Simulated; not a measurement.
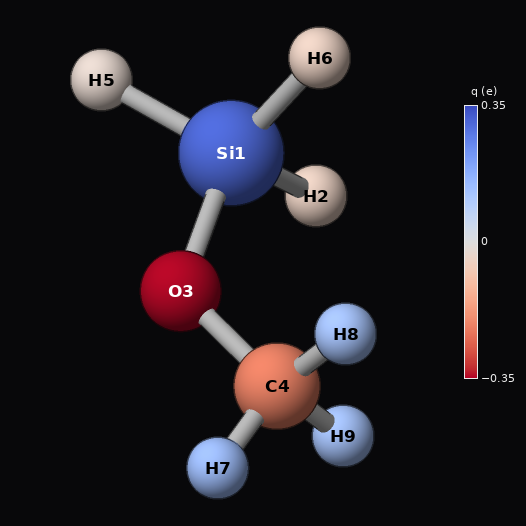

Atoms are coloured by their Mulliken charges. The geometry was computed by an optimisation with PBE0-D4/def2-TZVP. Method: RKS PBE0-D4/def2-TZVP.

### Which atom carries the highest charge (most positive or least negative)?

Si1 (0.30 e).

### And the lowest?

O3 (−0.35 e).

Give the Mulliken charges atom by atom.

```json
{"atom": "Si1", "value (e)": "0.30"}
{"atom": "H2", "value (e)": "−0.04"}
{"atom": "O3", "value (e)": "−0.35"}
{"atom": "C4", "value (e)": "−0.21"}
{"atom": "H5", "value (e)": "−0.03"}
{"atom": "H6", "value (e)": "−0.04"}
{"atom": "H7", "value (e)": "0.13"}
{"atom": "H8", "value (e)": "0.12"}
{"atom": "H9", "value (e)": "0.12"}
```

Mulliken values depend strongly on the basis set and can even reverse the polarity of a bond.

Time and hardware: the PBE0-D4/def2-TZVP vibrational analysis behind this (9 atoms in its input) took 28 s on 4 threads (processor not recorded). The program was a development build.
